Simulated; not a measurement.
## ZnH2Cl2: geometry relaxation

ZnH2Cl2, computed with RKS LDA/def2-SVP.

The input holds or restrains some coordinates. It belongs to a series of runs on one base structure; here: pulled along the bonds that form and break, towards end A.

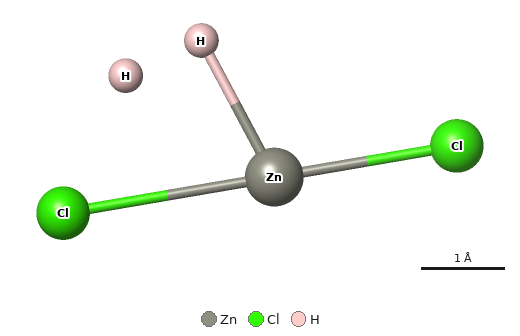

Figure 1. The input geometry (ball-and-stick view, seen on its broad side). Sticks mark near contacts.

### Input
```yaml
crystal:
  periodic: [false, false, false]
  atoms:
    - { symbol: Zn, position_ang: [0.0, 0.0, 0.0] }
    - { symbol: Cl, position_ang: [0.0, 0.0, 2.59] }
    - { symbol: Cl, position_ang: [0.0, 0.0, -2.24] }
    - { symbol: H, position_ang: [-1.7746, 0.0, 0.5897] }
    - { symbol: H, position_ang: [-1.5103, 0.0, 1.5637] }
basis:
  gaussian: { orbitals: def2-SVP }
hamiltonian:
  xc: lda
relax:
  f_tol: 0.15
  max_steps: 25
  restrain:
    - { distance: [0, 3], at: 2.77, k: 30.0 }
    - { distance: [4, 1], at: 2.57, k: 30.0 }
    - { distance: [0, 1], at: 2.24, k: 30.0 }
    - { distance: [4, 3], at: 0.66, k: 30.0 }
output:
  orbitals: {}
```

Launch command:
```bash
dft run input.yaml --threads 1 --pin off --max-ram 2048MiB --backend cpu --events-out ev --progress --plain --runs-dir out
```

### What the program printed
```
The last accepted step is kept in [file] (removed where the run ends without a failure and the disk answers)
Engine: dft, aarch64-unknown-linux-gnu
Functional definition: SPW92
  exchange = slater_x
  correlation = pw_c
864 factors; their error is unknown
mean field evaluation 1: about -73318.6347 eV, gradient 4.7e1 eV
mean field evaluation 2: about -73303.0586 eV, gradient 9.4e1 eV
mean field evaluation 4: about -73322.3115 eV, gradient 5.7e0 eV
mean field evaluation 8: about -73322.3562 eV, gradient 1.1e-1 eV
mean field evaluation 16: about -73322.3562 eV, gradient 6.1e-5 eV
mean field -73322.35621912 eV, -2694.5468913746 hartree, gradient 6.1e-5 eV, S^2 0.000000; 0 other end points of the search recorded, 0 dependent functions left out
the calculation of the forces begins
reference -73322.35625661 eV, -2694.5468927523 hartree; 33, 33 occupied and 44, 44 virtual orbitals, 864 factors
relax step   1: F+E_penalty+E_count = -73322.35621912 eV  Δ(F+E_penalty+E_count) = +0.000e0 eV  max|allowed force component| = 1.890e0 eV/Å  E_restraint = 24.11938448 eV  max|allowed force component, restraints' pulls added| = 2.483e1 eV/Å  Δτ_max = 0.0000 Å  (26 SCF iters, accepted)
  distance Zn 0 - H 3 = 1.8700 Å
  distance H 4 - Cl 1 = 1.8260 Å
  distance Zn 0 - Cl 1 = 2.5900 Å
  distance H 4 - H 3 = 1.0092 Å
these checks for a lower state are left out or cut short: starts, cluster_reference, orbital_swaps, neighbouring_geometries, increment
864 factors; their error is unknown
mean field -73322.73079180 eV, -2694.5606566668 hartree, gradient 1.6e-5 eV, S^2 0.000000; 0 other end points of the search recorded, 0 dependent functions left out
the calculation of the forces begins
reference -73322.73082964 eV, -2694.5606580574 hartree; 33, 33 occupied and 44, 44 virtual orbitals, 864 factors
relax step   2: F+E_penalty+E_count = -73322.73079180 eV  Δ(F+E_penalty+E_count) = -3.746e-1 eV  max|allowed force component| = 2.226e0 eV/Å  E_restraint = 9.62694979 eV  max|allowed force component, restraints' pulls added| = 1.555e1 eV/Å  Δτ_max = 0.1949 Å  (33 SCF iters, accepted)
  distance Zn 0 - H 3 = 2.2030 Å
  distance H 4 - Cl 1 = 2.0993 Å
  distance Zn 0 - Cl 1 = 2.5214 Å
  distance H 4 - H 3 = 0.7999 Å
these checks for a lower state are left out or cut short: starts, cluster_reference, orbital_swaps, neighbouring_geometries, increment
864 factors; their error is unknown
mean field evaluation 32: about -73322.9978 eV, gradient 2.2e-5 eV
mean field -73322.99775169 eV, -2694.5704672616 hartree, gradient 2.2e-5 eV, S^2 0.000000; 0 other end points of the search recorded, 0 dependent functions left out
the calculation of the forces begins
reference -73322.99778988 eV, -2694.5704686653 hartree; 33, 33 occupied and 44, 44 virtual orbitals, 864 factors
relax step   3: F+E_penalty+E_count = -73322.99775169 eV  Δ(F+E_penalty+E_count) = -2.670e-1 eV  max|allowed force component| = 3.345e0 eV/Å  E_restraint = 1.55311324 eV  max|allowed force component, restraints' pulls added| = 7.988e0 eV/Å  Δτ_max = 0.1945 Å  (31 SCF iters, accepted)
  distance Zn 0 - H 3 = 2.5352 Å
  distance H 4 - Cl 1 = 2.3959 Å
  distance Zn 0 - Cl 1 = 2.3677 Å
  distance H 4 - H 3 = 0.7019 Å
these checks for a lower state are left out or cut short: starts, cluster_reference, orbital_swaps, neighbouring_geometries, increment
864 factors; their error is unknown
mean field -73323.59939826 eV, -2694.5925773654 hartree, gradient 2.0e-5 eV, S^2 0.000000; 0 other end points of the search recorded, 0 dependent functions left out
the calculation of the forces begins
reference -73323.59943724 eV, -2694.5925787978 hartree; 33, 33 occupied and 44, 44 virtual orbitals, 864 factors
relax step   4: F+E_penalty+E_count = -73323.59939826 eV  Δ(F+E_penalty+E_count) = -6.016e-1 eV  max|allowed force component| = 3.272e0 eV/Å  E_restraint = 0.04391856 eV  max|allowed force component, restraints' pulls added| = 2.127e0 eV/Å  Δτ_max = 0.1949 Å  (27 SCF iters, accepted)
  distance Zn 0 - H 3 = 2.7450 Å
  distance H 4 - Cl 1 = 2.5627 Å
  distance Zn 0 - Cl 1 = 2.2109 Å
  distance H 4 - H 3 = 0.6975 Å
these checks for a lower state are left out or cut short: starts, cluster_reference, orbital_swaps, neighbouring_geometries, increment
864 factors; their error is unknown
mean field -73323.87218291 eV, -2694.6026020164 hartree, gradient 2.2e-5 eV, S^2 0.000000; 0 other end points of the search recorded, 0 dependent functions left out
the calculation of the forces begins
reference -73323.87222237 eV, -2694.6026034666 hartree; 33, 33 occupied and 44, 44 virtual orbitals, 864 factors
relax step   5: F+E_penalty+E_count = -73323.87218291 eV  Δ(F+E_penalty+E_count) = -2.728e-1 eV  max|allowed force component| = 1.840e0 eV/Å  E_restraint = 0.18012253 eV  max|allowed force component, restraints' pulls added| = 1.602e0 eV/Å  Δτ_max = 0.1955 Å  (27 SCF iters, accepted)
  distance Zn 0 - H 3 = 2.7727 Å
  distance H 4 - Cl 1 = 2.5695 Å
  distance Zn 0 - Cl 1 = 2.1927 Å
  distance H 4 - H 3 = 0.7588 Å
these checks for a lower state are left out or cut short: starts, cluster_reference, orbital_swaps, neighbouring_geometries, increment
864 factors; their error is unknown
mean field -73323.86594710 eV, -2694.6023728547 hartree, gradient 2.3e-5 eV, S^2 0.000000; 0 other end points of the search recorded, 0 dependent functions left out
the calculation of the forces begins
reference -73323.86598640 eV, -2694.6023742989 hartree; 33, 33 occupied and 44, 44 virtual orbitals, 864 factors
relax step   6: F+E_penalty+E_count = -73323.86594710 eV  Δ(F+E_penalty+E_count) = +6.236e-3 eV  max|allowed force component| = 1.478e0 eV/Å  E_restraint = 0.16558168 eV  max|allowed force component, restraints' pulls added| = 1.232e0 eV/Å  Δτ_max = 0.1958 Å  (27 SCF iters, accepted)
  distance Zn 0 - H 3 = 2.7654 Å
  distance H 4 - Cl 1 = 2.5837 Å
  distance Zn 0 - Cl 1 = 2.1919 Å
  distance H 4 - H 3 = 0.7523 Å
these checks for a lower state are left out or cut short: starts, cluster_reference, orbital_swaps, neighbouring_geometries, increment
864 factors; their error is unknown
mean field evaluation 64: about -73323.8545 eV, gradient 1.9e-5 eV
mean field -73323.85454844 eV, -2694.6019539615 hartree, gradient 1.9e-5 eV, S^2 0.000000; 0 other end points of the search recorded, 0 dependent functions left out
the calculation of the forces begins
reference -73323.85458774 eV, -2694.6019554059 hartree; 33, 33 occupied and 44, 44 virtual orbitals, 864 factors
relax step   7: F+E_penalty+E_count = -73323.85454844 eV  Δ(F+E_penalty+E_count) = +1.140e-2 eV  max|allowed force component| = 1.551e0 eV/Å  E_restraint = 0.11844689 eV  max|allowed force component, restraints' pulls added| = 2.734e-2 eV/Å  Δτ_max = 0.1207 Å  (26 SCF iters, accepted)
```

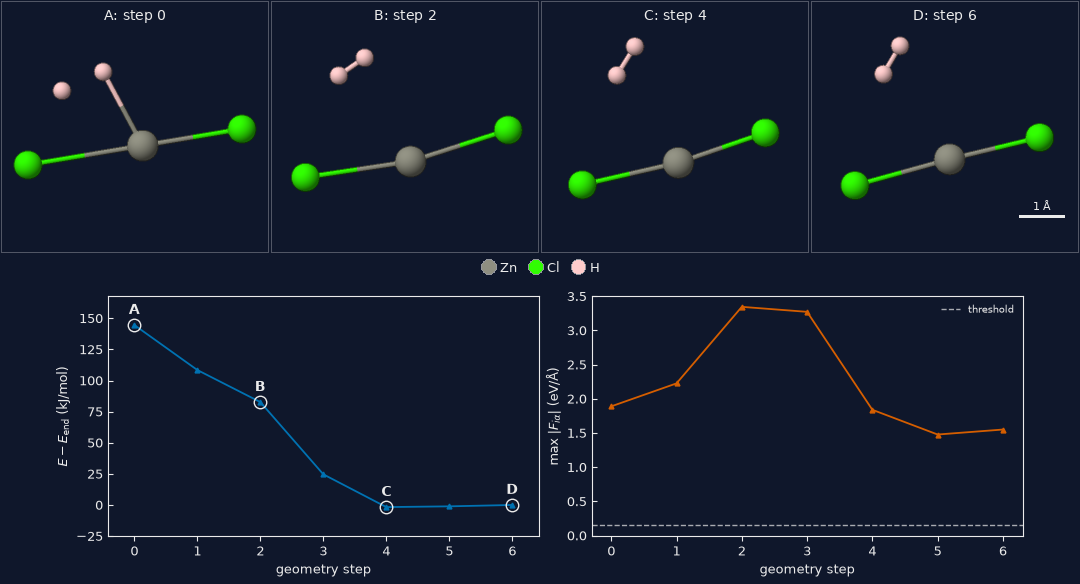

Figure 2. Frames of the restrained relaxation (ball-and-stick view, seen on its broad side) above the curves, on which the letters mark them (the first geometry is step 0 here and step 1 in the log).

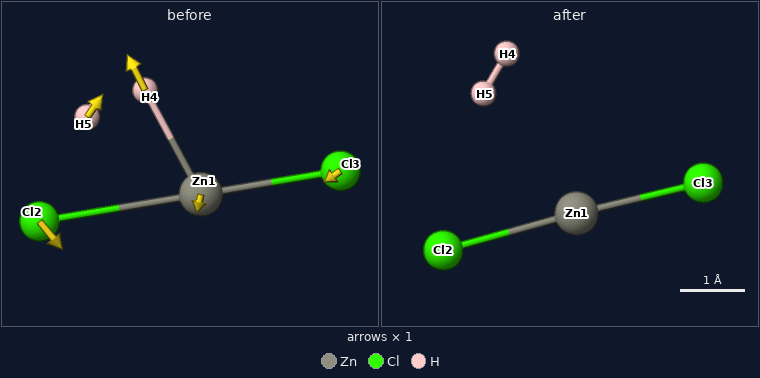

Figure 3. Before (left) and after (right) the restrained relaxation, at one scale (ball-and-stick view, seen on its broad side). The yellow arrows give the displacements, at true length. After 6 geometry steps the energy has fallen by 144.6 kJ/mol. Largest force component: 1.9 eV/Å at the start, 1.6 eV/Å at the end. H4 moves most after the best rigid fit: 0.65 Å. By element the largest moves are H 0.65 Å, Cl 0.59 Å, Zn 0.31 Å. Among the contacts that change: Zn1–H4 1.870 → 2.766 Å, Zn1–Cl2 2.590 → 2.189 Å, H4–H5 1.009 → 0.733 Å, Zn1–Cl3 2.240 → 2.063 Å. New bonds form: H4–H5 (1.01 → 0.73 Å). (Atoms are counted from 1 in the order of the input.)

```
  distance Zn 0 - H 3 = 2.7656 Å
  distance H 4 - Cl 1 = 2.5742 Å
  distance Zn 0 - Cl 1 = 2.1891 Å
  distance H 4 - H 3 = 0.7326 Å
864 factors; their error is unknown
mean field -73323.85454844 eV, -2694.6019539615 hartree, gradient 1.9e-5 eV, S^2 0.000000; 1 other end points of the search recorded, 0 dependent functions left out
the calculation of the forces begins
reference -73323.85458774 eV, -2694.6019554059 hartree; 33, 33 occupied and 44, 44 virtual orbitals, 864 factors
Total energy: -73323.85458774 eV, -2694.6019554059 hartree
Atom 0 at     0.289055     0.000000     0.120269 Å, force     0.031067     0.000000     1.536834 eV/Å
Atom 1 at     0.513691    -0.000000     2.297858 Å, force    -0.039977    -0.000000    -1.449387 eV/Å
Atom 2 at     0.146026    -0.000000    -1.937498 Å, force     0.005246    -0.000000    -0.007103 eV/Å
Atom 3 at    -2.397651    -0.000000     0.776171 Å, force    -1.547009     0.000000    -1.402826 eV/Å
Atom 4 at    -1.836021     0.000000     1.246600 Å, force     1.550673    -0.000000     1.322482 eV/Å
Dipole moment:    -0.048695     0.000000    -0.068356 e Å
```

### Trajectory as extended XYZ (Å, eV, eV/Å), 7 frames, from step=1 to step=7
```
5
Properties=species:S:1:pos:R:3:forces:R:3 step=1 energy=-73322.35622
Zn    0.0000    0.0000    0.0000   -0.7884   0.0000   0.3484
Cl    0.0000    0.0000    2.5900    0.3719   0.0000  -1.5462
Cl    0.0000    0.0000   -2.2400    0.2382   0.0000   1.8897
H    -1.7746    0.0000    0.5897   -0.0498   0.0000   1.0892
H    -1.5103    0.0000    1.5637    0.2281   0.0000  -1.7810
5
Properties=species:S:1:pos:R:3:forces:R:3 step=2 energy=-73322.73079
Zn    0.1628    0.0000    0.0392   -0.5859   0.0000   0.7377
Cl    0.1292    0.0000    2.5604    0.7021   0.0000  -2.2259
Cl    0.0049    0.0000   -2.2152    0.2272   0.0000   2.1672
H    -1.9421    0.0000    0.6893   -0.4666   0.0000  -0.5603
H    -1.6397    0.0000    1.4298    0.1232   0.0000  -0.1187
5
Properties=species:S:1:pos:R:3:forces:R:3 step=3 energy=-73322.99775
Zn    0.3426    0.0000    0.1069   -0.7031   0.0000   0.3628
Cl    0.2993    0.0000    2.4742    0.4551   0.0000  -2.3843
Cl    0.0101    0.0000   -2.1543    0.4093   0.0000   2.3468
H    -2.1172    0.0000    0.7205   -1.6856   0.0000  -3.3452
H    -1.8197    0.0000    1.3562    1.5243   0.0000   3.0199
5
Properties=species:S:1:pos:R:3:forces:R:3 step=4 energy=-73323.59940
Zn    0.4159    0.0000    0.1233   -0.5092   0.0000   0.4704
Cl    0.4348    0.0000    2.3341    0.2509   0.0000  -1.6361
Cl    0.0508    0.0000   -2.0057    0.3072   0.0000   1.3330
H    -2.2632    0.0000    0.7214   -1.8794   0.0000  -3.2721
H    -1.9232    0.0000    1.3304    1.8306   0.0000   3.1048
5
Properties=species:S:1:pos:R:3:forces:R:3 step=5 energy=-73323.87218
Zn    0.3584    0.0000    0.1526   -0.1184   0.0000   1.8396
Cl    0.5058    0.0000    2.3404    0.0708   0.0000  -1.4948
Cl    0.0032    0.0000   -1.8647    0.0518   0.0000  -0.3039
H    -2.3621    0.0000    0.6881   -0.7109   0.0000  -0.7440
H    -1.7902    0.0000    1.1870    0.7067   0.0000   0.7032
5
Properties=species:S:1:pos:R:3:forces:R:3 step=6 energy=-73323.86595
Zn    0.3418    0.0000    0.1024   -0.1003   0.0000   1.4086
Cl    0.4938    0.0000    2.2891    0.0482   0.0000  -1.4777
Cl    0.1404    0.0000   -1.9623    0.0433   0.0000   0.2010
H    -2.3509    0.0000    0.7324   -0.7622   0.0000  -1.0425
H    -1.9100    0.0000    1.3419    0.7710   0.0000   0.9106
5
Properties=species:S:1:pos:R:3:forces:R:3 step=7 energy=-73323.85455
Zn    0.2891    0.0000    0.1203    0.0311   0.0000   1.5368
Cl    0.5137    0.0000    2.2979   -0.0400   0.0000  -1.4494
Cl    0.1460    0.0000   -1.9375    0.0052   0.0000  -0.0071
H    -2.3977    0.0000    0.7762   -1.5470   0.0000  -1.4028
H    -1.8360    0.0000    1.2466    1.5507   0.0000   1.3225
```

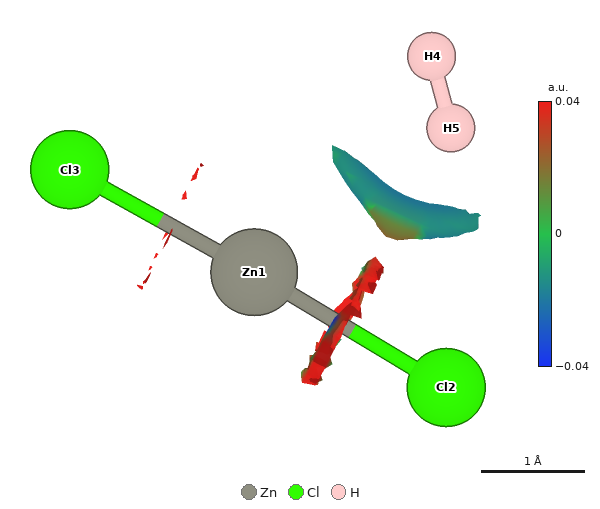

Figure 4. Non-covalent interaction (NCI) plot: the surface where the reduced density gradient is 0.5, for densities under 0.05 a.u., coloured by sign(λ₂)ρ; seen at a tilt.

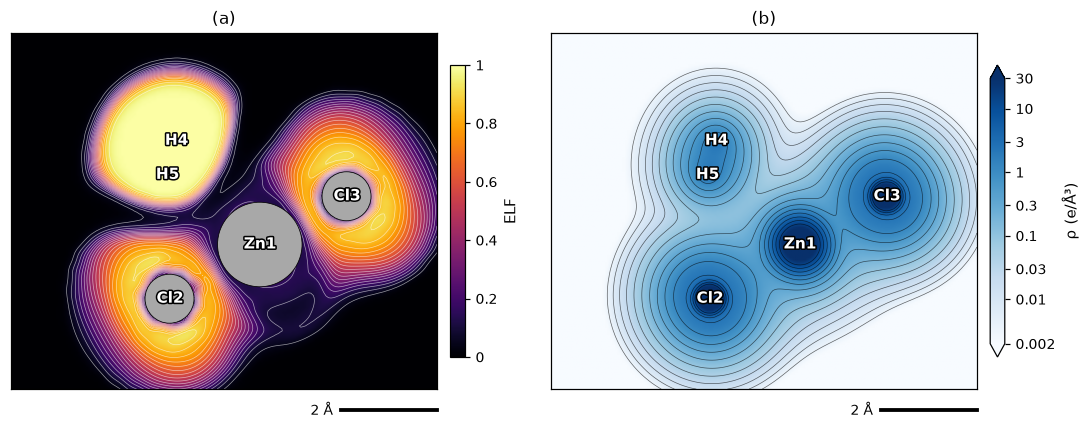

Figure 5. (a) electron localisation function; (b) electron density on the molecular plane. Grey discs, where drawn, cover atomic cores. Zn1···H5 (2.41 Å): ρ at the midpoint is about 0.14 e/Å³, with its minimum of 0.11 e/Å³ about 1.4 Å from Zn; the ELF is only about 0.05 between them (a non-bonded, intermolecular contact). Zn–Cl (2.06 Å): ρ at the midpoint is about 0.72 e/Å³; the ELF peaks at about 0.85 in the valence shell of Cl, 0.8 Å from its nucleus, and is about 0.40 at the midpoint. Zn–Cl (2.19 Å): ρ is about 0.58 e/Å³ halfway; the ELF peaks at about 0.80 in the valence shell of Cl, 0.8 Å from its nucleus, and is about 0.45 at the midpoint.

### Results in brief

- outcome: converged under the restraints of the input
- total energy: −73323.8546 eV
- mean-field energy: −73323.8546 eV
- largest force (length of the vector) at the end, held atoms and coordinates included: 2.088 eV/Å
- hardware: 1 thread of Arm Neoverse V1, 24 GiB of memory available, shared host
- wall time: 11 s
- peak memory: 0.15 GiB
